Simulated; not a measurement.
# Lattice dynamics of BaPbS3 (model cell, started as cubic perovskite with Pb in the octahedra)

Wanted: vibrations and spectra of BaPbS3 (model cell, started as cubic perovskite with Pb in the octahedra); the cell is already relaxed. After the zone centre comes a 2×2×2 q mesh on a 8×8×8 k mesh.

Program: an electronic-structure code. Level of theory: DFT PBEsol, scalar-relativistic, plane waves, PAW; PAW set soft_1. Results are calculated unless marked as measured.

The structure was built from a prototype and need not be the compound's stable phase.

### Step 1. The starting structure

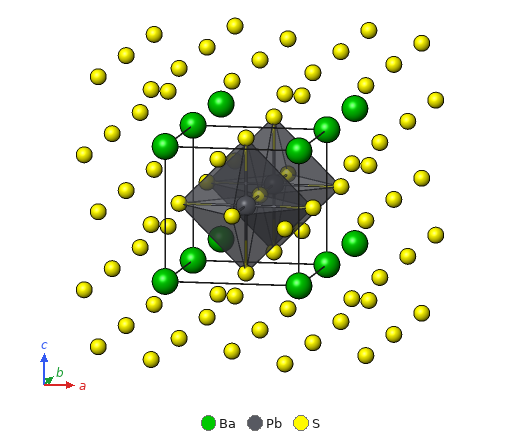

Start, viewed slightly off an axis; barium green, lead dark grey, sulfur yellow. 1×2×1 cells are drawn. Some periodic images of atoms are drawn too.

### Step 2. Modes at Γ

The cell comes from relaxations at this level that are not shown. The zone centre comes first: it holds the modes that light can see, as far as symmetry allows. No field response is asked, since the mesh shows no gap.

input.yaml

```yaml
crystal:
  lattice:
    - [5.1559839981, 0.0, 0.0]
    - [0.0, 5.1559839981, 0.0]
    - [0.0, 0.0, 5.1559839981]
  atoms:
    - { symbol: Ba, position: [0.0, 0.0, 0.0] }
    - { symbol: Pb, position: [0.5, 0.5, 0.5] }
    - { symbol: S, position: [0.5, 0.5, 0.0] }
    - { symbol: S, position: [0.5, 0.0, 0.5] }
    - { symbol: S, position: [0.0, 0.5, 0.5] }
kpoints:
  mp_grid: { grid: [8, 8, 8] }
hamiltonian:
  xc: pbesol
  pseudopotentials: { kind: paw, paw: { folder: soft_1 }, xc_functional: pbe }
scf:
  occupations: { method: methfessel_paxton, width: 0.2 }
output:
  eigenvalues: true
phonons:
  method: dfpt
```

Started as:

```bash
$ dft run input.yaml --threads 4 --pin off --max-ram 16384MiB --backend cpu --events-out ev --progress --plain --runs-dir out
```

Numbers of over 12 decimals in the logs are rounded to 6 here.

The program printed:

```text
zone centre: on kpoints.mp_grid the ground state, and the responses unless they are solved on pairs of k-points, stand on 125 of the mesh's 512 k-points, reduced under 8 symmetry operations, with k and −k counted as one. Each operation leaves every solved displacement unchanged or reverses it
Engine: dft, aarch64-unknown-linux-gnu
Pseudopotentials: kind: paw
Pseudopotential: Ba, paw, valence charge 10, recommended cutoff 420 eV (normal), soft_1/Ba.paw
Pseudopotential: Pb, paw, valence charge 14, recommended cutoff 420 eV (normal), soft_1/Pb.paw
Pseudopotential: S, paw, valence charge 6, recommended cutoff 420 eV (normal), soft_1/S.paw
Functional definition: PBEsol
  exchange = pbesol_x
  correlation = pbesol_c
Crystal: 5 atoms, lattice volume = 137.068 Å³
Basis set: ecut = 420 eV, 2721 PW (Γ), exchange–correlation on 72×72×72 points (8 copies of the dense FFT grid, shifted against one another)
Bands: 26, of which v1, the nominal top of the filled ones, is band 21 counted from 1 (20 counted from 0)
Symmetry: 48 space group operations
k-points: 125 of 512 (irreducible under 8 space group operations)
Non-local potential: Ba, projectors of the file, l = 0: 3, l = 1: 2, l = 2: 2, l = 3: 2
Non-local potential: Pb, projectors of the file, l = 0: 2, l = 1: 2, l = 2: 2, l = 3: 1
Non-local potential: S, projectors of the file, l = 0: 2, l = 1: 2, l = 2: 1
PAW form: soft (Blöchl's): semilocal exchange-correlation on the pseudo side does not see the compensation charge
PAW frozen core: Ba, regenerated for the run's functional, and the local potential with it (the file was generated under x = pbe(κ = 0.804, μ = 0.219515), c = pbe(β = 0.066725))
PAW frozen core: Pb, regenerated for the run's functional, and the local potential with it (the file was generated under x = pbe(κ = 0.804, μ = 0.219515), c = pbe(β = 0.066725))
PAW frozen core: S, regenerated for the run's functional, and the local potential with it (the file was generated under x = pbe(κ = 0.804, μ = 0.219515), c = pbe(β = 0.066725))
PAW one-centre angular grid: Ba, 194 points (default); XC on 64 Gauss nodes
PAW one-centre angular grid: Pb, 590 points (default); XC on 64 Gauss nodes
PAW one-centre angular grid: S, 110 points (default); XC on 64 Gauss nodes
Initial density: superposition of atomic densities (chi_scale 0.1, normalization cell, long waves kept (reshape's long-wave potential 0.00 eV rms))
Initial wavefunctions: pseudopotential atomic-orbital guess
Functional: x = pbesol(κ = 0.804, μ = 0.123457), c = pbesol(β = 0.046)
SCF iter   1: F=—  HF=-20280.338677 eV  |F-HF|=—  |Δ(HF+E_count)|=         —  Δρ=3.34e-2  dr2=4.99e0  ethr=3.10e-3  ⟨swp⟩=11.1  Hψ=21208  notcnv=0
preconditioner: auto → Kerker (q_TF=auto, 2.240 Å⁻¹)  [metal: Δε(μ)=0.065 eV  Ē_g=11.184 eV  σ=0.200 eV  W_gap=0.27  n_scr=26 (ndim 8)  ℏωp=20.1 eV  f_vac=0.000  D(μ)=2.60/eV (n_scr^D=18)]
SCF iter   2: F=—  HF=-20279.256210 eV  |F-HF|=—  |Δ(HF+E_count)|=    1.08e0  S|Δr|=    0.00e0  Δρ=2.07e-2  dr2=2.21e0  ethr=3.10e-3  ⟨swp⟩=3.2  Hψ=7391  notcnv=0  defer=98
SCF iter   3: F=—  HF=-20278.463545 eV  |F-HF|=—  |Δ(HF+E_count)|=   7.93e-1  S|Δr|=    0.00e0  Δρ=5.74e-3  dr2=2.02e-1  ethr=3.10e-3  ⟨swp⟩=4.9  Hψ=8171  notcnv=0  defer=99
SCF iter   4: F=—  HF=-20278.391933 eV  |F-HF|=—  |Δ(HF+E_count)|=   7.16e-2  S|Δr|=    0.00e0  Δρ=2.57e-3  dr2=1.85e-2  ethr=4.82e-4  ⟨swp⟩=5.0  Hψ=7546  notcnv=0  defer=81
SCF iter   5: F=—  HF=-20278.388308 eV  |F-HF|=—  |Δ(HF+E_count)|=   3.63e-3  S|Δr|=    0.00e0  Δρ=6.81e-4  dr2=1.11e-3  ethr=4.40e-5  ⟨swp⟩=2.4  Hψ=5154  notcnv=0  defer=70
SCF iter   6: F=—  HF=-20278.388388 eV  |F-HF|=—  |Δ(HF+E_count)|=   8.05e-5  S|Δr|=    0.00e0  Δρ=1.52e-4  dr2=4.85e-5  ethr=2.64e-6  ⟨swp⟩=2.2  Hψ=5124  notcnv=0  defer=66
SCF iter   7: F=—  HF=-20278.388421 eV  |F-HF|=—  |Δ(HF+E_count)|=   3.30e-5  S|Δr|=    0.00e0  Δρ=3.30e-5  dr2=1.47e-6  ethr=1.16e-7  ⟨swp⟩=2.0  Hψ=5245  notcnv=0  defer=66
SCF iter   8: F=—  HF=-20278.388425 eV  |F-HF|=—  |Δ(HF+E_count)|=   4.11e-6  S|Δr|=    0.00e0  Δρ=8.83e-6  dr2=1.62e-7  ethr=3.50e-9  ⟨swp⟩=2.1  Hψ=5494  notcnv=0  defer=68
SCF iter   9: F=—  HF=-20278.388425 eV  |F-HF|=—  |Δ(HF+E_count)|=   2.03e-7  S|Δr|=    0.00e0  Δρ=3.20e-6  dr2=1.91e-8  ethr=3.85e-10  ⟨swp⟩=2.0  Hψ=5558  notcnv=0  defer=68
SCF iter  10: F=—  HF=-20278.388425 eV  |F-HF|=—  |Δ(HF+E_count)|=   8.89e-9  S|Δr|=    0.00e0  Δρ=1.47e-6  dr2=2.75e-9  ethr=4.56e-11  ⟨swp⟩=2.1  Hψ=5422  notcnv=0  defer=68
SCF iter  11: F=—  HF=-20278.388425 eV  |F-HF|=—  |Δ(HF+E_count)|=  2.98e-10  S|Δr|=    0.00e0  Δρ=3.22e-7  dr2=1.65e-10  ethr=6.55e-12  ⟨swp⟩=2.0  Hψ=5557  notcnv=0  defer=68
SCF iter  12: F=-20278.388425 eV  HF=-20278.388425 eV  |F-HF|=7.28e-12  |Δ(HF+E_count)|=  4.73e-11  S|Δr|=    0.00e0  Δρ=4.47e-8  dr2=2.61e-12  ethr=1.00e-12  ⟨swp⟩=15.0  Hψ=28852  notcnv=0
the search or the solves at the SCF's close seem to have found levels that the self-consistency loop had missed (the run counts 1). By its estimate they hold under 1e-12 electrons; where the run keeps them, the occupations were computed again with them
SCF 1 converged in 12 iterations: F = -20278.388425 eV  dr2 = 2.61e-12
  greatest PAW one-centre occupation: 0.980 electrons in one spin orbital (limit 2), on the Pb atom at site 1 (counted from 0), in its partial waves of l = 2
DFPT response loops at Γ: preconditioner auto → Kerker (q_TF=auto, 2.240 Å⁻¹) (partly filled bands, converged f_vac=0.000); β = 1.00, the filter's whole step (`scf.mixing.beta` (0.50) is not read by the response loops under this deck's `scf.mixing.preconditioner`; to damp them name `kerker` or `kerker_dos`, under which they read `scf.mixing.beta`, and type it under 1.00, their step now; both keys bind the ground state too); Broyden in place of MSR1
SCF converged after 12 iterations
Stability not checked: this state was not tested for a lower state beside it, because cold or Methfessel-Paxton smearing, or corrected tetrahedra, fill the levels in a way that the test cannot read (fill_not_monotonic; see scf.lower_state_search)
Free energy (F): -20278.388425 eV
Harris-Foulkes:  -20278.388425 eV  (|F-HF|=7.28e-12)
Internal energy: -20278.384702 eV  (E = F + TS)
E sigma→0 (E₀):  -20278.387495 eV
Entropy (-TS):   -0.003723 eV (-0.745 meV/atom)
Fermi energy:    6.564651 eV
--- Per-component energies (eV) ---
  E_band       = -126.272683
  E_kinetic    = 768.260257
  E_local      = -2074.851326  (includes V_loc(G=0)·N_el)
  E_nonlocal   = 508.979246
  E_hartree    = 766.807277
  E_xc         = -661.662916
  E_vxc        = -510.376702  (∫ρ·V_xc dr)
  E_paw        = -17136.061753  (= ΣΔE_a)
  E_vpaw       = -351.898740  (= ΣTr[D̂ρ^β])
  E_aug_tail   = -0.000010  (compensation charges beyond the density's cutoff)
  E_ewald      = -2450.254934
  E_core_change = 0.399456  (= ΣΔE_core)
  E_smearing   = -0.003723  (= −TS)
  E_closure    = 0.000000  (closes the sum)
  Σ components = -20278.388425   (vs F -20278.388425, Δ=0.00e0)
--- Band table (eV; the first three rows and the last of 125) ---
  k-point 0: bands = [... 17 lower, 5.7340, 5.7340, 6.0499, 6.0499, 6.0499, 9.6765, 9.6765, 10.0654, ... 1 higher]
  k-point 1: bands = [... 17 lower, 5.6768, 5.6768, 5.9938, 6.0001, 6.0001, 9.8203, 9.9108, 10.3507, ... 1 higher]
  k-point 2: bands = [... 17 lower, 5.5523, 5.5523, 5.8787, 5.8787, 6.1658, 10.2201, 10.4869, 10.6330, ... 1 higher]
  k-point 124: bands = [... 17 lower, 6.2989, 6.8070, 6.8070, 6.8070, 9.5695, 9.5695, 9.5695, 10.7287, ... 1 higher]
--- Phonons (Γ-DFPT): 4 representative perturbations + reference, on 125 of 512 k-points (Σ response iterations 12) ---
  k mesh reduced under 8 symmetry operations, with k and −k counted as one. Each operation leaves every solved displacement unchanged or reverses it
  ASR residual: 4.615e-5 → 0.000e0 eV/Å²; symmetrization residual: 1.172e-5 eV/Å²
  ASR residual per site (eV/Å²): 4.62e-5 4.18e-5 6.18e-6 6.18e-6 6.18e-6
  Γ frequencies (cm⁻¹): -69.29 -69.29 -69.29 -54.14 -54.14 -54.14 0.00 0.00 0.00 34.81 34.81 34.81 317.12 317.12 317.12
  non-analytic LO–TO correction: not included (Born effective charges unavailable; polar crystals: no LO–TO splitting at Γ)
```

The job ended after 51 s (4 threads of Arm Neoverse V2, shared host; peak memory 1.7 GiB; 3.2 min of CPU time).

This step gave:

- volume per atom: 27.41 Å³
- gap on the k-mesh: 0 eV
- sum-rule residual before enforcement: 4.62e-5 eV/Å²
- point group: m-3m
- highest optical mode at the zone centre (no LO-TO term): 317.1 cm⁻¹
- lowest optical zone-centre mode: -69.29 cm⁻¹

Patterns of degenerate modes are one choice out of their space. The modes at Γ (shares of kinetic energy by element, %) (negative means imaginary):

```
mode  frequency (cm⁻¹)  symmetry  Ba %  Pb %  S %
   1             -69.3       T1u    16     4   80
   2             -69.3       T1u    16     4   80
   3             -69.3       T1u    16     4   80
   4             -54.1       T2u     0     0  100
   5             -54.1       T2u     0     0  100
   6             -54.1       T2u     0     0  100
   7               0.0  acoustic    31    47   22
   8               0.0  acoustic    31    47   22
   9               0.0  acoustic    31    47   22
  10              34.8       T1u    53    41    6
  11              34.8       T1u    53    41    6
  12              34.8       T1u    53    41    6
  13             317.1       T1u     0     8   92
  14             317.1       T1u     0     8   92
  15             317.1       T1u     0     8   92
```

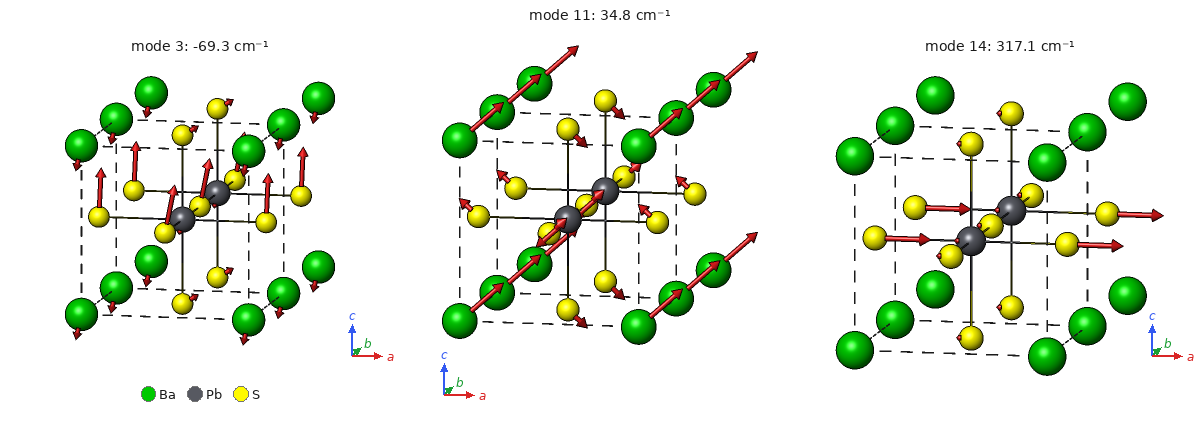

Displacement patterns of modes 3, 11 and 14 at Γ; arrows are exaggerated. 1×2×1 cells are drawn. Some periodic images of atoms are drawn too.

Before it was imposed, the acoustic sum rule was missed by 4.6e-5 eV/Å². Small misses are needed for a sound result but don't prove that mesh and cutoff are converged. The lowest optical mode is imaginary, 69.3i cm⁻¹, so the energy falls along it.

[end of part 1 of 2]

[Logs are printed without paths, hosts, clocks, repeated set-up lines and the standing remarks that a program may print on its own settings, such as how far it seeks lower states.]

[Hosts, paths, dates, database ids (printed as entryN), source tags and the programs' standing remarks are cut or masked in the printed files.]
